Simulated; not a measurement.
## SrTe: single-point calculation

- system: SrTe (Fm-3m, 2 atoms in the cell)
- method: DFT PBEsol, scalar-relativistic, plane waves, PAW, no spin polarisation

It belongs to a series of runs on one base structure; here: volume 36.063 Å³/atom. Figures and captions count atoms from 1; the log counts them from 0 in places.

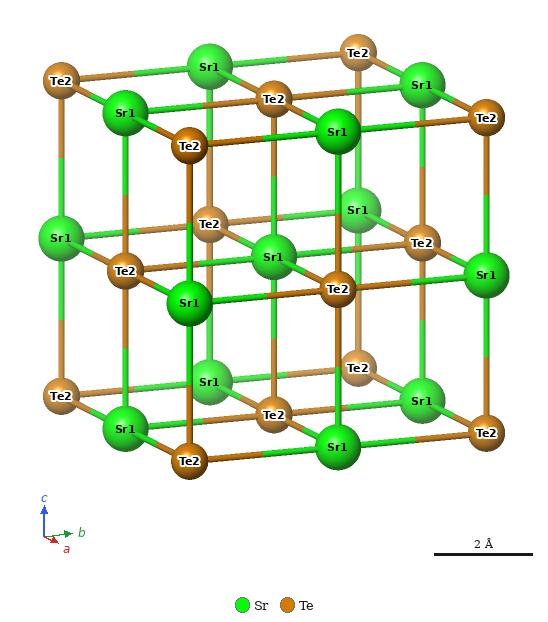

The structure (ball-and-stick view of the cell 4 times as large as that of the calculation, set on its symmetry axes, seen slightly off an axis; atoms are numbered from 1 in the order of the input). An atom can appear more than once, as a periodic image. Near neighbours in the periodic cell (some may lie outside the picture): Sr has 6 Te at 3.30 Å; Te has 6 Sr at 3.30 Å.

### Summary

| quantity | value |
| --- | --- |
| outcome | converged |
| space group (tolerance 0.01 Å) | Fm-3m (225) |
| electrons treated | 26 |
| free energy | −10397.2116 eV |
| Fermi energy | 7.642 eV |
| gap on the k-point mesh | 1.57 eV |
| pressure | −0.02 GPa |
| largest force (length of the vector) | under 0.001 eV/Å |
| hardware | 8 threads of Arm Neoverse V1, 24 GiB of memory available, shared host |
| wall time | 0.74 s (CPU time 4.2 s) |
| peak memory | 0.41 GiB |

### Input file
```yaml
crystal:
  lattice:
    - [0.0, 3.3038413574, 3.3038413574]
    - [3.3038413574, 0.0, 3.3038413574]
    - [3.3038413574, 3.3038413574, 0.0]
  atoms:
    - { symbol: Sr, position: [0.5, 0.5, 0.5] }
    - { symbol: Te, position: [0.0, 0.0, 0.0] }
basis:
  ecutwfc: 420
  ecutrho_ratio: 4
kpoints:
  mp_grid: { grid: [10, 10, 10] }
hamiltonian:
  xc: pbesol
scf:
  occupations: { method: gaussian, width: 0.05 }
output:
  forces: true
  stress: true
  eigenvalues: true
```

Run as:
```bash
dft run input.yaml --threads 8 --pin off --max-ram 15360MiB --backend cpu --events-out ev --progress --plain --runs-dir out
```

### Output
```
Engine: dft, aarch64-unknown-linux-gnu
Pseudopotentials: kind: paw
Pseudopotential: Sr, paw, valence charge 10, recommended cutoff 420 eV (normal), Sr.paw
Pseudopotential: Te, paw, valence charge 16, recommended cutoff 420 eV (normal), Te.paw
Functional definition: PBEsol
  exchange = pbesol_x
  correlation = pbesol_c
Crystal: 2 atoms, lattice volume = 72.125 Å³
Basis set: ecut = 420 eV, 1411 PW (Γ), exchange–correlation on 64×64×64 points (8 copies of the dense FFT grid, shifted against one another)
Bands: 17, of which v1, the nominal top of the filled ones, is band 13 counted from 1 (12 counted from 0)
Symmetry: 48 space group operations
Space group: Fm-3m (ITA 225), of the structure as read, at distance tolerance 4.2e-5 Å
k-points: 47 of 1000
Non-local potential: Sr, projectors of the file, l = 0: 3, l = 1: 2, l = 2: 2
Non-local potential: Te, projectors of the file, l = 0: 2, l = 1: 2, l = 2: 2, l = 3: 2
PAW form: soft (Blöchl's): semilocal exchange-correlation on the pseudo side does not see the compensation charge
PAW frozen core: Sr, regenerated for the run's functional, and the local potential with it (the file was generated under x = pbe(κ = 0.804, μ = 0.2195149727645171), c = pbe(β = 0.06672455060314922))
PAW frozen core: Te, regenerated for the run's functional, and the local potential with it (the file was generated under x = pbe(κ = 0.804, μ = 0.2195149727645171), c = pbe(β = 0.06672455060314922))
PAW one-centre angular grid: Sr, 110 points (default); XC on 64 Gauss nodes
PAW one-centre angular grid: Te, 590 points (default); XC on 64 Gauss nodes
Initial density: superposition of atomic densities (neutral atoms: chi_scale 0, normalization atom), corrected by the library's trained network
Initial wavefunctions: pseudopotential atomic-orbital guess
Functional: x = pbesol(κ = 0.804, μ = 0.12345679012345678), c = pbesol(β = 0.046)
SCF iter   1: F=—  HF=-10397.212186 eV  |F-HF|=—  |Δ(HF+E_count)|=         —  Δρ=2.02e-3  dr2=4.34e-3  ethr=1.77e-3  ⟨swp⟩=9.3  Hψ=5271  notcnv=0
preconditioner: auto → none  [insulator: Δε(μ)=1.534 eV  Ē_g=7.911 eV  σ=0.050 eV  W_gap=1.00  n_scr=14 (ndim 8)  ℏωp=12.4 eV  f_vac=0.000  D(μ)=0.00/eV (n_scr^D=0)  ε∞_Penn≈3.4]
SCF iter   2: F=—  HF=-10397.211445 eV  |F-HF|=—  |Δ(HF+E_count)|=   7.41e-4  Δρ=7.79e-4  dr2=2.54e-4  ethr=1.67e-5  ⟨swp⟩=3.1  Hψ=1992  notcnv=0
SCF iter   3: F=—  HF=-10397.211535 eV  |F-HF|=—  |Δ(HF+E_count)|=   8.97e-5  Δρ=3.43e-4  dr2=5.36e-5  ethr=9.75e-7  ⟨swp⟩=2.1  Hψ=960  notcnv=0
SCF iter   4: F=—  HF=-10397.211564 eV  |F-HF|=—  |Δ(HF+E_count)|=   2.84e-5  Δρ=3.20e-5  dr2=8.76e-7  ethr=2.06e-7  ⟨swp⟩=2.0  Hψ=979  notcnv=0
iter 5 did not close the SCF: its close was put off for the readings that it lacked (scf_convergence_deferred on its scf_iter line)
SCF iter   5: F=-10397.211564 eV  HF=-10397.211564 eV  |F-HF|=3.29e-9  |Δ(HF+E_count)|=   4.10e-8  Δρ=4.37e-6  dr2=5.88e-9  ethr=3.37e-9  ⟨swp⟩=2.3  Hψ=1231  notcnv=0
SCF iter   6: F=-10397.211564 eV  HF=-10397.211564 eV  |F-HF|=3.82e-11  |Δ(HF+E_count)|=   6.41e-9  Δρ=6.44e-7  dr2=1.63e-10  ethr=2.26e-11  ⟨swp⟩=4.3  Hψ=4053  notcnv=0
SCF 1 converged in 6 iterations: F = -10397.211564 eV  dr2 = 1.63e-10
  greatest PAW one-centre occupation: 0.998 electrons in one spin orbital (limit 2), on the Te atom at site 1 (counted from 0), in its partial waves of l = 2
SCF converged after 6 iterations
Free energy (F): -10397.211564 eV
Harris-Foulkes:  -10397.211564 eV  (|F-HF|=3.82e-11)
Internal energy: -10397.211564 eV  (E = F + TS)
E sigma→0 (E₀):  -10397.211564 eV
Fermi energy:    7.641637 eV
--- Per-component energies (eV) ---
  E_band       = -368.765047
  E_kinetic    = 426.823383
  E_local      = -2071.032294  (includes V_loc(G=0)·N_el)
  E_nonlocal   = -104.048920
  E_hartree    = 1034.725783
  E_xc         = -295.815001
  E_vxc        = -266.773517  (∫ρ·V_xc dr)
  E_paw        = -7229.929657  (= ΣΔE_a)
  E_vpaw       = -423.185695  (= ΣTr[D̂ρ^β])
  E_aug_tail   = -0.000204  (compensation charges beyond the density's cutoff)
  E_ewald      = -2158.443816
  E_core_change = 0.509163  (= ΣΔE_core)
  E_smearing   = -0.000000  (= −TS)
  E_closure    = 0.000000  (closes the sum)
  Σ components = -10397.211564   (vs F -10397.211564, Δ=0.00e0)
--- Forces (eV/Å), atoms counted from 1 ---
  atom   1  Sr    -0.00000000     0.00000000    -0.00000000
  atom   2  Te    -0.00000000     0.00000000    -0.00000000
  max |Σ_I F_I| component: 2.30e-30 eV/Å
--- Stress (GPa, compression-positive) ---
       -0.015607      -0.000000      -0.000000
       -0.000000      -0.015607       0.000000
        0.000000       0.000000      -0.015607
  P = ⅓ Tr σ = -0.0156 GPa (-0.156 kbar)
--- Band table (eV; the first three rows and the last of 47) ---
  k-point 0: bands = ["-28.2703", "-28.2703", "-28.2582", "-28.2582", "-28.2582", "-27.6080", "-9.6274", "-9.6274", "-9.6274", "-3.2371", "6.8563", "6.8563", "6.8563", "9.6739", "10.0715", "10.0715", "10.0715"]
  k-point 1: bands = ["-28.2703", "-28.2703", "-28.2582", "-28.2582", "-28.2582", "-27.6075", "-9.6423", "-9.6279", "-9.6279", "-3.1769", "6.3643", "6.6961", "6.6961", "9.9220", "10.2143", "10.2143", "10.3801"]
  k-point 2: bands = ["-28.2703", "-28.2703", "-28.2581", "-28.2581", "-28.2581", "-27.6062", "-9.6808", "-9.6292", "-9.6292", "-3.0142", "5.4713", "6.3500", "6.3500", "9.9572", "10.5814", "10.5814", "11.4865"]
  k-point 46: bands = ["-28.2750", "-28.2702", "-28.2581", "-28.2578", "-28.2576", "-27.5961", "-9.7062", "-9.6879", "-9.6762", "-2.6599", "5.0716", "5.3403", "5.4075", "10.0640", "11.3243", "11.4318", "12.6732"]
```
